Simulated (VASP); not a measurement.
# Band-edge properties of CdH2, part 2 of 3

The runs below take CdH2 at its given cell and follow the band edges through several levels. The cell is generated by rule, not measured, and may not be a known phase.

VASP 6.6.1, plane waves and PAW; the level of theory is named at each step.

So far. Step 3 (Bands on a dense mesh): Of the bands kept, 2 cross the Fermi level on this path.

The structure was built from a prototype and need not be the compound's stable phase.

**4. Bands with spin-orbit coupling**

This step: PBE, spin-orbit coupling; plane waves and PAW (Cd, H); invented cell (VASP 6.6.1).

Spin-orbit coupling can split and shift the band edges, more so for heavy elements, so the bands are solved again with spinors.

Input file INCAR:

```
SYSTEM = CdH2
PREC = Accurate
ENCUT = 400
EDIFF = 1E-06
NELM = 100
ISMEAR = 0
SIGMA = 0.02
LREAL = .FALSE.
ALGO = Normal
GGA = PE
LNONCOLLINEAR = .TRUE.
MAGMOM = 0 0 0 0 0 0 0 0 0
NBANDS = 26
GGA_COMPAT = .FALSE.
LASPH = .TRUE.
LSORBIT = .TRUE.
LORBIT = 11
LWAVE = .FALSE.
LCHARG = .FALSE.
KPAR = 4
ISIF = 2
```

Input file POSCAR:

```
CdH2
1.0
    0.0000000000      2.8220900000      2.8220900000
    2.8220900000      0.0000000000      2.8220900000
    2.8220900000      2.8220900000      0.0000000000
Cd H
1 2
Direct
    0.0000000000      0.0000000000      0.0000000000
    0.2500000000      0.2500000000      0.2500000000
    0.7500000000      0.7500000000      0.7500000000
```

Input file KPOINTS:

```
Automatic mesh
0
Gamma
8 8 8
0 0 0
```

Input file KPOINTS_OPT:

```
Line mode
16
Line-mode
Reciprocal
  0.00000000   0.00000000   0.00000000 GAMMA
  0.50000000   0.00000000   0.50000000 X

  0.50000000   0.00000000   0.50000000 X
  0.50000000   0.25000000   0.75000000 W

  0.50000000   0.25000000   0.75000000 W
  0.37500000   0.37500000   0.75000000 K

  0.37500000   0.37500000   0.75000000 K
  0.00000000   0.00000000   0.00000000 GAMMA

  0.00000000   0.00000000   0.00000000 GAMMA
  0.50000000   0.50000000   0.50000000 L

  0.50000000   0.50000000   0.50000000 L
  0.62500000   0.25000000   0.62500000 U

  0.62500000   0.25000000   0.62500000 U
  0.50000000   0.25000000   0.75000000 W

  0.50000000   0.25000000   0.75000000 W
  0.50000000   0.50000000   0.50000000 L

  0.50000000   0.50000000   0.50000000 L
  0.37500000   0.37500000   0.75000000 K

  0.62500000   0.25000000   0.62500000 U
  0.50000000   0.00000000   0.50000000 X
```

The projector-augmented-wave data sets are Cd and H (PBE family, release 64).

Run with:

```console
$ mpirun -np 4 vasp_ncl
```

The log of the run:

```text
[... set-up lines as in an earlier step ...]
 entering main loop
       N       E                     dE             d eps       ncg     rms          rms(c)
DAV:   1     0.734425659612E+02    0.73443E+02   -0.57289E+03  1532   0.785E+02
DAV:   2    -0.359551340121E+01   -0.77038E+02   -0.72957E+02  1732   0.235E+02
DAV:   3    -0.607507082658E+01   -0.24796E+01   -0.24585E+01  1762   0.460E+01
DAV:   4    -0.608088490478E+01   -0.58141E-02   -0.58134E-02  1642   0.224E+00
DAV:   5    -0.608091397035E+01   -0.29066E-04   -0.29065E-04  1686   0.140E-01    0.525E+00
DAV:   6    -0.543654095463E+01    0.64437E+00   -0.74899E-01  1634   0.102E+01    0.388E+00
DAV:   7    -0.540227160832E+01    0.34269E-01   -0.31120E-01  1572   0.356E+00    0.134E+00
DAV:   8    -0.540319961243E+01   -0.92800E-03   -0.25596E-02  1604   0.185E+00    0.386E-01
DAV:   9    -0.540430355045E+01   -0.11039E-02   -0.14341E-03  1608   0.361E-01    0.212E-01
DAV:  10    -0.540457320130E+01   -0.26965E-03   -0.54444E-04  1632   0.172E-01    0.438E-02
DAV:  11    -0.540457787414E+01   -0.46728E-05   -0.49795E-05  1618   0.788E-02    0.205E-02
DAV:  12    -0.540458788728E+01   -0.10013E-04   -0.10315E-05  1574   0.185E-02    0.495E-03
DAV:  13    -0.540458795085E+01   -0.63566E-07   -0.69325E-07  1236   0.430E-03
   1 F= -.54045880E+01 E0= -.54045879E+01  d E =-.174392E-06  mag=    -0.0000    -0.0000    -0.0000
 Start KPOINTS_OPT (optional k-point list driver)
k-point batch [1-29\160]
       N       E                     dE             ncg
DAV:   1    -0.601284888793E+03   -0.92024E+04     1564
DAV:   2    -0.277894573763E+04   -0.21777E+04     1802
DAV:   3    -0.284609115690E+04   -0.67145E+02     1766
DAV:   4    -0.284624544995E+04   -0.15429E+00     1654
DAV:   5    -0.284624628035E+04   -0.83040E-03     1732
DAV:   6    -0.284624628799E+04   -0.76413E-05     1666
DAV:   7    -0.284624628807E+04   -0.75721E-07     1270
[...]
k-point batch [146-160\160]
       N       E                     dE             ncg
DAV:   1     0.531237955383E+04   -0.69598E+04      796
DAV:   2     0.421807521556E+04   -0.10943E+04     1002
DAV:   3     0.418329804985E+04   -0.34777E+02      828
DAV:   4     0.418322240423E+04   -0.75646E-01      840
DAV:   5     0.418322190347E+04   -0.50076E-03      832
DAV:   6     0.418322189828E+04   -0.51916E-05      840
DAV:   7     0.418322189823E+04   -0.55547E-07      590
```

The job ended after 73 s (4 MPI ranks of AMD EPYC 7R43, shared host; peak memory 0.99 GiB; 4.8 min of CPU time).

OUTCAR, selected parts (step 4):

```text
The static configuration has the point symmetry O_h .

 Found     29 irreducible k-points:

   k-points           NKPTS =     29   k-points in BZ     NKDIM =     29   number of bands    NBANDS=     26

   NELECT =      14.0000    total number of electrons

 E-fermi :  -0.5641

 k-point     1 :       0.0000    0.0000    0.0000
  band No.  band energies     occupation
    ...
      8      -8.2971      1.00000
      9      -8.2971      1.00000
     10      -8.2971      1.00000
     11      -7.5947      1.00000
     12      -7.5947      1.00000
     13      -0.0335      0.00000
     14      -0.0335      0.00000
     15       7.1645      0.00000
     16       7.1645      0.00000
     17       7.6961      0.00000
    ...

 k-point     2 :       0.1250    0.0000    0.0000
  band No.  band energies     occupation
    ...
      8      -8.3092      1.00000
      9      -8.2857      1.00000
     10      -8.2857      1.00000
     11      -7.3764      1.00000
     12      -7.3764      1.00000
     13      -0.1591      0.00000
     14      -0.1591      0.00000
     15       5.5914      0.00000
     16       5.5914      0.00000
     17       7.2856      0.00000
    ...

  Total       -2.7922047     -2.7922047     -2.7922047     -0.0000000     -0.0000000      0.0000000
  in kB      -99.5211213    -99.5211213    -99.5211213     -0.0000000     -0.0000000      0.0000000
  external PRESSURE =     -99.5211213 kB  Pullay stress =       0.0000000 kB

 POSITION                                       TOTAL-FORCE (eV/Angst)
 -----------------------------------------------------------------------------------
      0.00000      0.00000      0.00000         0.000000     -0.000000      0.000000
      1.41105      1.41105      1.41105        -0.000000     -0.000000     -0.000000
      4.23314      4.23314      4.23314         0.000000      0.000000      0.000000
 -----------------------------------------------------------------------------------
    total drift:                               -0.000000      0.000000      0.000000

  FREE ENERGIE OF THE ION-ELECTRON SYSTEM (eV)
  ---------------------------------------------------
  free  energy   TOTEN  =        -5.4045879508 eV

  energy  without entropy=       -5.4045877765  energy(sigma->0) =       -5.40458786

 Spin-Orbit-Coupling matrix elements
 Ion:    1  E_soc:     -0.0489493
 Ion:    2  E_soc:      0.0000000
 Ion:    3  E_soc:      0.0000000

 total charge
# of ion       s       p       d       tot
------------------------------------------
    1        0.392   0.159   9.560  10.111
    2        0.447   0.003   0.000   0.450
    3        0.447   0.003   0.000   0.450
--------------------------------------------------
tot          1.287   0.165   9.560  11.012

 magnetization (x)
# of ion       s       p       d       tot
------------------------------------------
    1        0.000  -0.000   0.000  -0.000
    2       -0.000  -0.000   0.000  -0.000
    3       -0.000  -0.000   0.000  -0.000
--------------------------------------------------
tot         -0.000  -0.000   0.000  -0.000

 magnetization (y)
# of ion       s       p       d       tot
------------------------------------------
    1        0.000   0.000   0.000   0.000
    2        0.000   0.000   0.000   0.000
    3        0.000  -0.000   0.000  -0.000
--------------------------------------------------
tot          0.000  -0.000   0.000  -0.000

 magnetization (z)
# of ion       s       p       d       tot
------------------------------------------
    1       -0.000   0.000   0.000   0.000
    2        0.000  -0.000   0.000   0.000
    3        0.000  -0.000   0.000   0.000
--------------------------------------------------
tot          0.000  -0.000   0.000   0.000

[... 7 parts as in an earlier step ...]

[... 5 further parts left out ...]
```

LASPH is switched on together with spin-orbit coupling, so the change from the scalar run holds both.

Numbers from this step:

```
bands                : 26
irreducible k-points : 29
free energy (TOTEN)  : -5.405 eV
Fermi energy         : -0.5641 eV
pressure             : -9.952 GPa
```

The spin moment in the PAW sphere vanishes on all atoms.

On-site spin-orbit energy by atom:

```
atom  on-site spin-orbit energy (eV)
 Cd1                         -0.0489
  H2                          0.0000
  H3                          0.0000
```

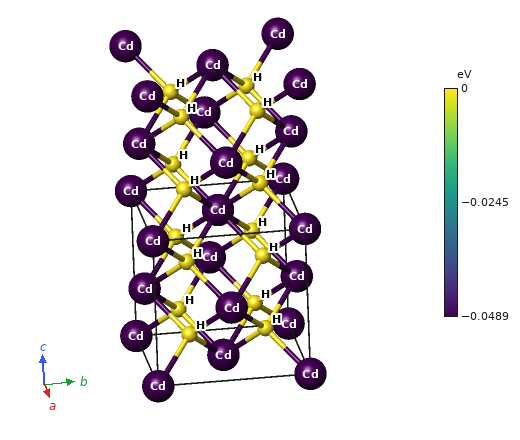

Atoms coloured by on-site spin-orbit energy. 1×1×2 conventional cells are drawn. Some periodic images of atoms are drawn too.

Electronic bands along the path, in eV, zero at the Fermi level; # counts the bands kept:

```
    point    #11    #12    #13    #14    #15    #16   #17   #18
        Γ  -7.03  -7.03   0.53   0.53   7.73   7.73  8.26  8.26
        X  -3.60  -3.60  -0.68  -0.68  -0.13  -0.13  4.06  4.06
        W  -2.28  -2.28  -2.24  -2.24  -0.48  -0.48  2.79  2.79
        K  -2.90  -2.90  -2.02  -2.02  -0.07  -0.07  4.29  4.29
        Γ  -7.03  -7.03   0.53   0.53   7.73   7.73  8.26  8.26
        L  -3.60  -3.60  -3.38  -3.38   3.74   3.74  5.87  5.87
        U  -2.90  -2.90  -2.02  -2.02  -0.07  -0.07  4.29  4.29
        W  -2.28  -2.28  -2.24  -2.24  -0.48  -0.48  2.79  2.79
        L  -3.60  -3.60  -3.38  -3.38   3.74   3.74  5.87  5.87
        K  -2.90  -2.90  -2.02  -2.02  -0.07  -0.07  4.29  4.29
jump to U  -2.90  -2.90  -2.02  -2.02  -0.07  -0.07  4.29  4.29
        X  -3.60  -3.60  -0.68  -0.68  -0.13  -0.13  4.06  4.06
```

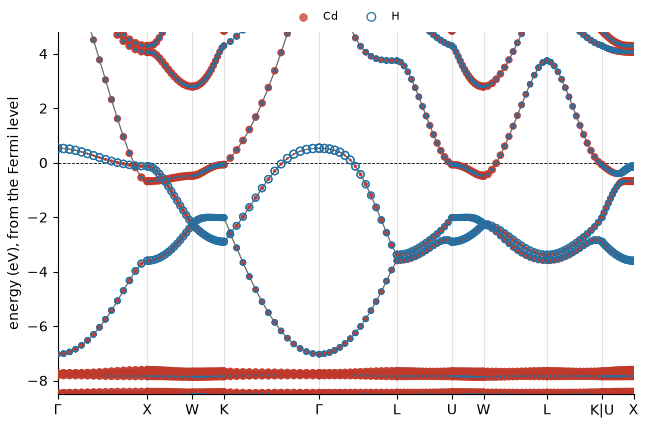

Electronic bands along the path; dots are coloured as in the legend, and their area grows with the weight.

**5. Orbitals for bands with HSE06, ENCUT 400**

This step: PBE; plane waves and PAW (Cd, H); invented cell (VASP 6.6.1).

The hybrid starts from PBE orbitals, which saves many expensive cycles.

Input file INCAR:

```
SYSTEM = CdH2
PREC = Accurate
ENCUT = 400
EDIFF = 1E-05
NELM = 100
ISMEAR = 0
SIGMA = 0.02
LREAL = .FALSE.
ALGO = Normal
GGA = PE
NBANDS = 13
LORBIT = 11
LWAVE = .TRUE.
LCHARG = .FALSE.
KPAR = 4
```

POSCAR is that of step 4.

Input file KPOINTS:

```
Automatic mesh
0
Gamma
4 4 4
0 0 0
```

Run with:

```console
$ mpirun -np 4 vasp_std
```

The log of the run:

```text
[... set-up lines as in an earlier step ...]
 entering main loop
       N       E                     dE             d eps       ncg     rms          rms(c)
DAV:   1     0.640862701553E+02    0.64086E+02   -0.60562E+03   216   0.786E+02
DAV:   2    -0.401667256765E+01   -0.68103E+02   -0.64620E+02   238   0.219E+02
DAV:   3    -0.605028324613E+01   -0.20336E+01   -0.20218E+01   238   0.409E+01
DAV:   4    -0.605386623831E+01   -0.35830E-02   -0.35829E-02   233   0.177E+00
DAV:   5    -0.605387955703E+01   -0.13319E-04   -0.13319E-04   251   0.101E-01    0.516E+00
DAV:   6    -0.546462428899E+01    0.58926E+00   -0.11147E+00   250   0.984E+00    0.306E+00
DAV:   7    -0.545470748696E+01    0.99168E-02   -0.96163E-02   236   0.255E+00    0.123E+00
DAV:   8    -0.545652286365E+01   -0.18154E-02   -0.12978E-02   226   0.962E-01    0.200E-01
DAV:   9    -0.545756876756E+01   -0.10459E-02   -0.93943E-04   231   0.224E-01    0.724E-02
DAV:  10    -0.545757563646E+01   -0.68689E-05   -0.28791E-05   225   0.350E-02
   1 F= -.54575756E+01 E0= -.54573346E+01  d E =-.482070E-03
 writing wavefunctions
```

Elapsed: 3.2 s, on 4 MPI ranks; peak memory 0.45 GiB.

OUTCAR, selected parts (step 5):

```text
   k-points           NKPTS =      8   k-points in BZ     NKDIM =      8   number of bands    NBANDS=     13

   NELECT =      14.0000    total number of electrons

 E-fermi :  -0.7648

 k-point     1 :       0.0000    0.0000    0.0000
  band No.  band energies     occupation
    ...
      2      -8.6062      2.00000
      3      -8.6062      2.00000
      4      -8.4937      2.00000
      5      -8.4937      2.00000
      6      -7.6166      2.00000
      7      -0.1115      0.00000
      8       7.1192      0.00000
      9       8.1337      0.00000
     10       8.1337      0.00000
     11       8.1337      0.00000
    ...

  Total       -2.8491333     -2.8491333     -2.8491333     -0.0000000      0.0000000     -0.0000000
  in kB     -101.5501987   -101.5501987   -101.5501987     -0.0000000      0.0000000     -0.0000000
  external PRESSURE =    -101.5501987 kB  Pullay stress =       0.0000000 kB

 POSITION                                       TOTAL-FORCE (eV/Angst)
 -----------------------------------------------------------------------------------
      0.00000      0.00000      0.00000         0.000000      0.000000     -0.000000
      1.41105      1.41105      1.41105         0.000000      0.000000      0.000000
      4.23314      4.23314      4.23314        -0.000000     -0.000000      0.000000
 -----------------------------------------------------------------------------------
    total drift:                               -0.000000     -0.000000      0.000000

  FREE ENERGIE OF THE ION-ELECTRON SYSTEM (eV)
  ---------------------------------------------------
  free  energy   TOTEN  =        -5.4575756365 eV

  energy  without entropy=       -5.4570935667  energy(sigma->0) =       -5.45733460

[... 6 parts as in an earlier step ...]

[... 10 further parts left out ...]
```

The k-mesh is coarse for a metal.

Numbers from this step:

```
SCF cycles              : 10
bands                   : 13
irreducible k-points    : 8
free energy (TOTEN)     : -5.458 eV
energy at zero smearing : -5.457 eV
Fermi energy            : -0.7648 eV
pressure                : -10.16 GPa
```

The run ends at a pressure of -10.16 GPa.

**6. Bands with HSE06**

This step: HSE06; plane waves and PAW (Cd, H); invented cell (VASP 6.6.1).

A quarter of screened exact exchange corrects much of the semilocal gap error; its cost forces a coarser mesh.

Input file INCAR:

```
SYSTEM = CdH2
PREC = Accurate
ENCUT = 400
EDIFF = 1E-06
NELM = 100
ISMEAR = 0
SIGMA = 0.02
LREAL = .FALSE.
ALGO = Normal
LHFCALC = .TRUE.
AEXX = 0.25
GGA = PE
HFSCREEN = 0.2
LASPH = .TRUE.
NBANDS = 13
PRECFOCK = Fast
LORBIT = 11
LWAVE = .FALSE.
LCHARG = .FALSE.
KPAR = 4
ISIF = 2
```

POSCAR is that of step 5.

KPOINTS is that of step 5.

KPOINTS_OPT, as its differences from that of step 4:

```diff
@@ -1,3 +1,3 @@
 Line mode
-16
+8
 Line-mode
```

The run starts from files that an earlier step left in the folder.

Run with:

```console
$ mpirun -np 4 vasp_std
```

The log of the run:

```text
[banner, memory and clock lines left out]
running    4 mpi-ranks, on    1 nodes
[...]
LDA part: xc-table for (Slater+PW92), standard interpolation
 found WAVECAR, reading the header
 POSCAR, INCAR and KPOINTS ok, starting setup
[...]
reading WAVECAR
 the WAVECAR file was read successfully
 initial charge from wavefunction
 entering main loop
       N       E                     dE             d eps       ncg     rms          rms(c)
DAV:   1    -0.651245913009E+01   -0.65125E+01   -0.44875E-01   208   0.522E+00    0.156E+00
DAV:   2    -0.652230504338E+01   -0.98459E-02   -0.27137E-02   213   0.165E+00    0.811E-01
DAV:   3    -0.652070309983E+01    0.16019E-02   -0.23821E-03   223   0.600E-01    0.658E-01
DAV:   4    -0.651832569598E+01    0.23774E-02   -0.19764E-03   208   0.352E-01    0.538E-01
[...]
DAV:  12    -0.651959220049E+01   -0.89695E-05   -0.37442E-05   208   0.450E-02    0.201E-02
DAV:  13    -0.651959412460E+01   -0.19241E-05   -0.37673E-06   208   0.167E-02    0.104E-02
DAV:  14    -0.651959437280E+01   -0.24820E-06   -0.23470E-07   104   0.539E-03
   1 F= -.65195944E+01 E0= -.65191123E+01  d E =-.964141E-03
 Start KPOINTS_OPT (optional k-point list driver)
k-point batch [1-8\80]
       N       E                     dE             ncg
DAV:   1    -0.278590200769E+03   -0.22222E+04      240
DAV:   2    -0.941125772748E+03   -0.66254E+03      223
DAV:   3    -0.958491274689E+03   -0.17366E+02      253
DAV:   4    -0.958578056708E+03   -0.86782E-01      263
DAV:   5    -0.958578335900E+03   -0.27919E-03      279
DAV:   6    -0.958578337130E+03   -0.12301E-05      221
DAV:   7    -0.958578337164E+03   -0.33451E-07      208
k-point batch [9-16\80]
|                     _     ____    _    _    _____     _                     |
|                    | |   |  _ \  | |  | |  / ____|   | |                    |
|                    | |   | |_) | | |  | | | |  __    | |                    |
|                    |_|   |  _ <  | |  | | | | |_ |   |_|                    |
|                     _    | |_) | | |__| | | |__| |    _                     |
|                    (_)   |____/   \____/   \_____|   (_)                    |
|                                                                             |
|                                                                             |
|     internal error in CHECK_GEN_LAYOUT: G-vectors changed at ik:10 old:     |
|     792 new: 791                                                            |
|                                                                             |
|     If you are not a developer, you should not encounter this problem.      |
|     Please submit a bug report.                                             |
|                                                                             |

|                     _     ____    _    _    _____     _                     |
|                    | |   |  _ \  | |  | |  / ____|   | |                    |
|                    | |   | |_) | | |  | | | |  __    | |                    |
|                    |_|   |  _ <  | |  | | | | |_ |   |_|                    |
|                     _    | |_) | | |__| | | |__| |    _                     |
|                    (_)   |____/   \____/   \_____|   (_)                    |
|                                                                             |
|                                                                             |
|     internal error in CHECK_GEN_LAYOUT: G-vectors changed at ik:10 old:     |
|     792 new: 791                                                            |
|                                                                             |
|     If you are not a developer, you should not encounter this problem.      |
|     Please submit a bug report.                                             |
|                                                                             |

|                     _     ____    _    _    _____     _                     |
|                    | |   |  _ \  | |  | |  / ____|   | |                    |
|                    | |   | |_) | | |  | | | |  __    | |                    |
|                    |_|   |  _ <  | |  | | | | |_ |   |_|                    |
|                     _    | |_) | | |__| | | |__| |    _                     |
|                    (_)   |____/   \____/   \_____|   (_)                    |
|                                                                             |
|                                                                             |
|     internal error in CHECK_GEN_LAYOUT: G-vectors changed at ik:10 old:     |
|     792 new: 791                                                            |
|                                                                             |
|     If you are not a developer, you should not encounter this problem.      |
|     Please submit a bug report.                                             |
|                                                                             |

|                     _     ____    _    _    _____     _                     |
|                    | |   |  _ \  | |  | |  / ____|   | |                    |
|                    | |   | |_) | | |  | | | |  __    | |                    |
|                    |_|   |  _ <  | |  | | | | |_ |   |_|                    |
|                     _    | |_) | | |__| | | |__| |    _                     |
|                    (_)   |____/   \____/   \_____|   (_)                    |
|                                                                             |
|                                                                             |
|     internal error in CHECK_GEN_LAYOUT: G-vectors changed at ik:10 old:     |
|     792 new: 791                                                            |
|                                                                             |
|     If you are not a developer, you should not encounter this problem.      |
|     Please submit a bug report.                                             |
|                                                                             |

1
1
1
1
```

Wall time 62 s (4 MPI ranks).

The run ended with an error.

VASP's message: “internal error in CHECK_GEN_LAYOUT: G-vectors changed at ik:10 old: 792 new: 791”. No number of this run is used.

[end of part 2 of 3]

[Lines on the potential files, build, host, timing and source positions are cut from VASP's logs without a mark.]

[Logs are printed without paths, hosts, clocks, repeated set-up lines and the standing remarks that a program may print on its own settings, such as how far it seeks lower states.]

[Hosts, paths, dates, database ids (printed as entryN), source tags and the programs' standing remarks are cut or masked in the printed files.]

[In band tables of VASP the shares of atoms and orbitals are scaled to a sum of 1 inside the atoms' spheres.]
